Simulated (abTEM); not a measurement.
# NaH seen along [001] in a scanning transmission electron microscope

NaH, cubic, space group Fm3̄m (No. 225); a = 4.808 Å. Multislice simulation (abTEM) with 100 keV electrons focused to a probe of 25 mrad half-angle, through 19 Å of crystal along [001], averaged over 2 snapshots of vibrating atoms. The potential is that of free atoms plus the change by bonding from a PBE density from GPAW (a 550 eV cutoff and 8 × 8 × 8 k-points). The annular bright-field detector collects from 12 to 25 mrad. Columns that are equal by symmetry are averaged. Symbols in the lower left quarter mark the atom columns.

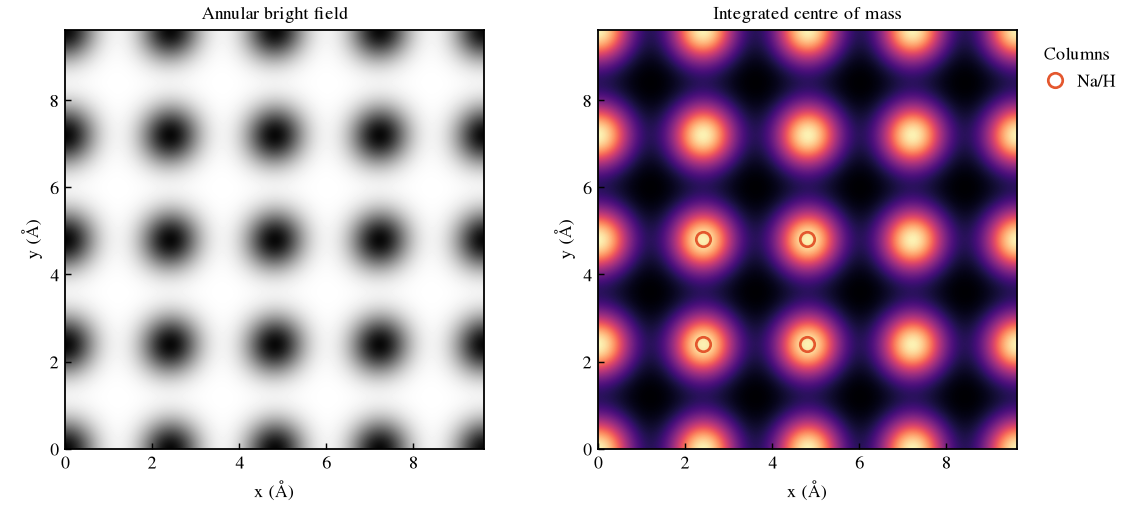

In the annular bright field atoms are dark: the Na/H column lies about 5 % under the open gap. The integrated centre-of-mass signal is built from the deflection of the beam and is bright on the atoms.

Run time: 15 s on 1 thread of Intel Xeon at 2.80GHz (Skylake/Cascade Lake), shared host (abTEM, STEM image, NaH).
